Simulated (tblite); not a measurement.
**Si22H12: geometry relaxation**

System: Si22H12.
Method: GFN1-xTB geometry optimisation, gas phase (tblite 0.8.0).

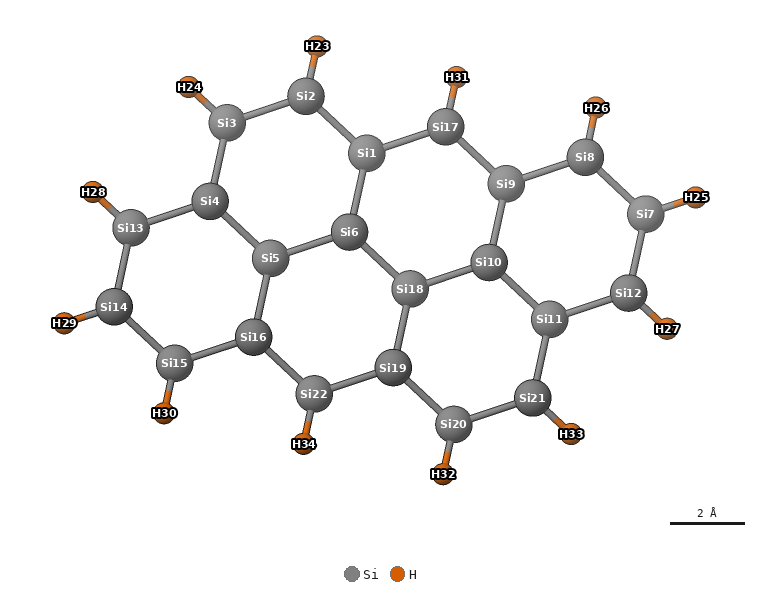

Figure 1. The structure as given in the input (ball-and-stick view, seen on its broad side; atoms are numbered from 1 in the order of the input). Bond lengths as drawn: H–Si 1.44 to 1.45 Å and Si–Si 2.27 to 2.29 Å.

Input file:
```
{"job": {"kind": "relax", "xc": "GFN1-xTB", "basis": "xTB"}, "charge": 0, "multiplicity": 1}
Si    -0.962900     2.792100    -0.226600
Si    -2.906700     3.914100     0.218100
Si    -4.834000     2.791600    -0.224000
Si    -4.839900     0.563200     0.218800
Si    -2.904500    -0.560000    -0.221600
Si    -0.971100     0.558300     0.222400
Si     6.775000     2.795600    -0.228300
Si     4.842600     3.914200     0.226500
Si     2.906200     2.791800    -0.225400
Si     2.900700     0.558000     0.226600
Si     4.837100    -0.560000    -0.227100
Si     6.772400     0.556800     0.225000
Si    -6.778300    -0.558100    -0.220000
Si    -6.772700    -2.794500     0.222300
Si    -4.841400    -3.906400    -0.224800
Si    -2.905400    -2.793300     0.231300
Si     0.968200     3.913400     0.225900
Si     0.966700    -0.562200    -0.226000
Si     0.967200    -2.792100     0.227500
Si     2.906300    -3.910600    -0.222300
Si     4.836900    -2.790100     0.226500
Si    -0.968700    -3.910000    -0.225200
H     -2.900100     5.327800    -0.052600
H     -6.066000     3.495500     0.057700
H      7.998000     3.502400     0.060100
H      4.833100     5.322300    -0.056700
H      7.998200    -0.144700    -0.059900
H     -7.998100     0.147600     0.060400
H     -7.996900    -3.499400    -0.061200
H     -4.838100    -5.322800     0.062600
H      0.971400     5.323800    -0.060300
H      2.901600    -5.321900     0.059400
H      6.060800    -3.499700    -0.061100
H     -0.965700    -5.324500     0.062900
```

The first line tells a small driver script what to run in tblite; the rest is the geometry in Å.

Machine: 2 CPU threads, shared host.

Launched with:
```bash
OMP_NUM_THREADS=2 python <driver script> task.json out
```

Output:
```
step      E/eV     max force
  0   -1258.50367    0.929
  1   -1258.63551    0.434
  2   -1258.68877    0.250
  3   -1258.70801    0.294
  4   -1258.76160    0.337
  5   -1258.79366    0.248
  6   -1258.81339    0.218
  7   -1258.82394    0.199
  8   -1258.83323    0.198
  9   -1258.84606    0.248
 10   -1258.85894    0.215
 11   -1258.86895    0.164
 12   -1258.87635    0.130
 13   -1258.88146    0.120
 14   -1258.88422    0.072
 15   -1258.88519    0.034
 16   -1258.88554    0.037
 17   -1258.88593    0.043
 18   -1258.88666    0.058
 19   -1258.88801    0.082
 20   -1258.88999    0.101
 21   -1258.89184    0.078
 22   -1258.89286    0.040
 23   -1258.89327    0.031
 24   -1258.89353    0.028
 25   -1258.89391    0.036
 26   -1258.89438    0.044
 27   -1258.89495    0.052
 28   -1258.89560    0.050
 29   -1258.89632    0.054
 30   -1258.89701    0.051
 31   -1258.89751    0.046
 32   -1258.89780    0.030
 33   -1258.89799    0.024
 34   -1258.89815    0.023
 35   -1258.89831    0.022
 36   -1258.89848    0.024
 37   -1258.89871    0.031
 38   -1258.89906    0.038
 39   -1258.89954    0.048
 40   -1258.90008    0.049
 41   -1258.90057    0.040
 42   -1258.90092    0.036
 43   -1258.90116    0.034
 44   -1258.90137    0.030
 45   -1258.90158    0.028
 46   -1258.90183    0.028
 47   -1258.90210    0.030
 48   -1258.90236    0.029
 49   -1258.90263    0.033
 50   -1258.90290    0.040
 51   -1258.90314    0.034
 52   -1258.90330    0.023
 53   -1258.90339    0.018
```

Trajectory as extended XYZ (Å, eV, eV/Å), 3 of the 24 frames kept, from step=0 to step=53:
```
34
Properties=species:S:1:pos:R:3:forces:R:3 step=0 energy=-1258.50367
Si   -0.9629    2.7921   -0.2266   -0.0230   0.6040  -0.1530
Si   -2.9067    3.9141    0.2181   -0.3170  -0.7660   0.2080
Si   -4.8340    2.7916   -0.2240    0.6980   0.1830  -0.2180
Si   -4.8399    0.5632    0.2188   -0.4680   0.0100   0.2040
Si   -2.9045   -0.5600   -0.2216   -0.0210   0.0340  -0.2080
Si   -0.9711    0.5583    0.2224    0.0330  -0.0420   0.1810
Si    6.7750    2.7956   -0.2283   -0.6240  -0.3250  -0.1810
Si    4.8426    3.9142    0.2265    0.2340  -0.8700   0.2280
Si    2.9062    2.7918   -0.2254    0.0370   0.5590  -0.1290
Si    2.9007    0.5580    0.2266   -0.0010  -0.0450   0.1970
Si    4.8371   -0.5600   -0.2271    0.4420  -0.0700  -0.2000
Si    6.7724    0.5568    0.2250   -0.5920   0.5540   0.2050
Si   -6.7783   -0.5581   -0.2200    0.6840  -0.5120  -0.2230
Si   -6.7727   -2.7945    0.2223    0.5650   0.3210   0.2120
Si   -4.8414   -3.9064   -0.2248   -0.2120   0.6390  -0.2210
Si   -2.9054   -2.7933    0.2313   -0.0220  -0.5220   0.1460
Si    0.9682    3.9134    0.2259   -0.0360  -0.7400   0.1660
Si    0.9667   -0.5622   -0.2260    0.0040   0.1040  -0.1790
Si    0.9672   -2.7921    0.2275   -0.0600  -0.6200   0.1660
Si    2.9063   -3.9106   -0.2223    0.4020   0.7530  -0.2120
Si    4.8369   -2.7901    0.2265   -0.7800  -0.1280   0.2110
Si   -0.9687   -3.9100   -0.2252    0.0920   0.6540  -0.1510
H    -2.9001    5.3278   -0.0526    0.0100   0.4910  -0.1690
H    -6.0660    3.4955    0.0577   -0.3350   0.1650   0.1360
H     7.9980    3.5024    0.0601    0.4290   0.2340   0.1680
H     4.8331    5.3223   -0.0567    0.0140   0.5420  -0.1790
H     7.9982   -0.1447   -0.0599    0.4120  -0.2190  -0.1670
H    -7.9981    0.1476    0.0604   -0.4730   0.2490   0.1770
H    -7.9969   -3.4994   -0.0612   -0.4370  -0.2430  -0.1680
H    -4.8381   -5.3228    0.0626   -0.0180  -0.3840   0.1450
H     0.9714    5.3238   -0.0603    0.0000   0.4910  -0.1560
H     2.9016   -5.3219    0.0594   -0.0130  -0.4990   0.1720
H     6.0608   -3.4997   -0.0611    0.3850  -0.1860  -0.1490
H    -0.9657   -5.3245    0.0629   -0.0060  -0.4160   0.1410
34
Properties=species:S:1:pos:R:3:forces:R:3 step=22 energy=-1258.89286
Si   -1.0241    2.8582   -0.3160   -0.0070  -0.0370   0.0070
Si   -2.9589    3.8917    0.3703    0.0260   0.0090   0.0020
Si   -4.8072    2.8059   -0.3554   -0.0190  -0.0190  -0.0040
Si   -4.8917    0.6053    0.2963   -0.0030   0.0010   0.0090
Si   -2.9430   -0.5616   -0.1363    0.0110  -0.0090   0.0020
Si   -0.9739    0.5931    0.1699    0.0270   0.0210   0.0000
Si    6.7852    2.8030   -0.3772    0.0380   0.0110  -0.0030
Si    4.8998    3.8626    0.3189   -0.0050  -0.0020   0.0080
Si    2.9457    2.8363   -0.2813   -0.0050   0.0020  -0.0280
Si    2.9421    0.5639    0.1351   -0.0180   0.0030   0.0010
Si    4.8908   -0.6025   -0.2955    0.0030  -0.0100  -0.0170
Si    6.7304    0.6198    0.2736   -0.0010  -0.0090  -0.0030
Si   -6.7308   -0.6180   -0.2761    0.0040   0.0110   0.0110
Si   -6.7873   -2.8009    0.3781   -0.0210  -0.0130  -0.0050
Si   -4.9012   -3.8623   -0.3182    0.0150   0.0070   0.0100
Si   -2.9463   -2.8337    0.2842    0.0090  -0.0280   0.0120
Si    0.9577    3.8295    0.2299   -0.0140   0.0100  -0.0010
Si    0.9732   -0.5920   -0.1699   -0.0250  -0.0220   0.0000
Si    1.0250   -2.8568    0.3177   -0.0080   0.0220  -0.0170
Si    2.9598   -3.8915   -0.3694   -0.0350  -0.0050   0.0040
Si    4.8085   -2.8036    0.3533    0.0170   0.0040   0.0040
Si   -0.9578   -3.8303   -0.2296    0.0080  -0.0050   0.0190
H    -2.9343    5.2939   -0.0924    0.0010   0.0210   0.0040
H    -6.0528    3.4683    0.0802   -0.0210   0.0200  -0.0060
H     7.9965    3.4657    0.1494    0.0040   0.0050   0.0040
H     4.8531    5.2929   -0.0485    0.0100  -0.0140   0.0110
H     7.9691   -0.1110   -0.0700   -0.0130   0.0260   0.0050
H    -7.9687    0.1137    0.0705    0.0160  -0.0290  -0.0070
H    -7.9975   -3.4643   -0.1503   -0.0050  -0.0040  -0.0040
H    -4.8553   -5.2932    0.0527   -0.0090   0.0340  -0.0160
H     0.9823    5.2745   -0.0649    0.0040   0.0090  -0.0020
H     2.9329   -5.2934    0.0951    0.0030  -0.0140  -0.0060
H     6.0531   -3.4690   -0.0819    0.0170  -0.0120   0.0080
H    -0.9824   -5.2764    0.0684   -0.0030   0.0170  -0.0020
34
Properties=species:S:1:pos:R:3:forces:R:3 step=53 energy=-1258.90339
Si   -1.0296    2.8590   -0.2929   -0.0060   0.0090  -0.0060
Si   -2.9644    3.8992    0.3847   -0.0010   0.0060   0.0060
Si   -4.8038    2.7943   -0.3421   -0.0020  -0.0020   0.0130
Si   -4.8893    0.6173    0.3884   -0.0080  -0.0030  -0.0010
Si   -2.9398   -0.5617   -0.0186    0.0030   0.0090  -0.0040
Si   -0.9625    0.6002    0.2051    0.0030  -0.0080   0.0060
Si    6.8262    2.8288   -0.3887    0.0040  -0.0070   0.0040
Si    4.8874    3.8107    0.2821   -0.0020  -0.0040   0.0070
Si    2.9315    2.8359   -0.3978   -0.0040   0.0000  -0.0010
Si    2.9397    0.5624    0.0194    0.0000  -0.0170   0.0050
Si    4.8892   -0.6160   -0.3895    0.0070   0.0020   0.0020
Si    6.7014    0.6324    0.2180   -0.0050   0.0030  -0.0010
Si   -6.7014   -0.6312   -0.2186    0.0020  -0.0060   0.0010
Si   -6.8268   -2.8273    0.3897   -0.0050   0.0070  -0.0070
Si   -4.8885   -3.8101   -0.2813    0.0050   0.0070  -0.0060
Si   -2.9326   -2.8359    0.4000    0.0090   0.0080  -0.0030
Si    0.9661    3.8378    0.1880   -0.0020  -0.0020  -0.0060
Si    0.9617   -0.5981   -0.2040   -0.0050   0.0000  -0.0050
Si    1.0295   -2.8572    0.2943    0.0030  -0.0110   0.0030
Si    2.9639   -3.8983   -0.3841   -0.0030  -0.0040  -0.0060
Si    4.8032   -2.7929    0.3420    0.0000   0.0060  -0.0130
Si   -0.9665   -3.8367   -0.1867    0.0020   0.0030   0.0100
H    -2.9342    5.2967   -0.0943   -0.0010   0.0030  -0.0060
H    -6.0588    3.4787    0.0330    0.0030  -0.0070  -0.0010
H     7.9832    3.4666    0.2744    0.0030  -0.0010   0.0060
H     4.8382    5.2694    0.0585    0.0030   0.0070  -0.0070
H     7.9579   -0.0998   -0.0462   -0.0050   0.0010  -0.0030
H    -7.9589    0.1004    0.0436    0.0070  -0.0010   0.0030
H    -7.9838   -3.4659   -0.2730   -0.0010   0.0040  -0.0050
H    -4.8386   -5.2686   -0.0570   -0.0050  -0.0090   0.0070
H     0.9893    5.2798   -0.1236   -0.0030   0.0000  -0.0020
H     2.9349   -5.2962    0.0945   -0.0010  -0.0010   0.0060
H     6.0581   -3.4772   -0.0331    0.0000   0.0050   0.0000
H    -0.9897   -5.2787    0.1264    0.0040   0.0040   0.0010
```

Summary:

| quantity | value |
| --- | --- |
| outcome | converged |
| total energy | −1258.9034 eV |
| HOMO | −9.91 eV |
| LUMO | −9.47 eV |
| point group | Ci |
| dipole moment | 0.01 D |
| wall time | 3.6 s (CPU time 4.7 s) |
| peak memory | 0.17 GiB |

Hardware: 2 threads of Arm Neoverse V2. The machine was shared with other jobs.
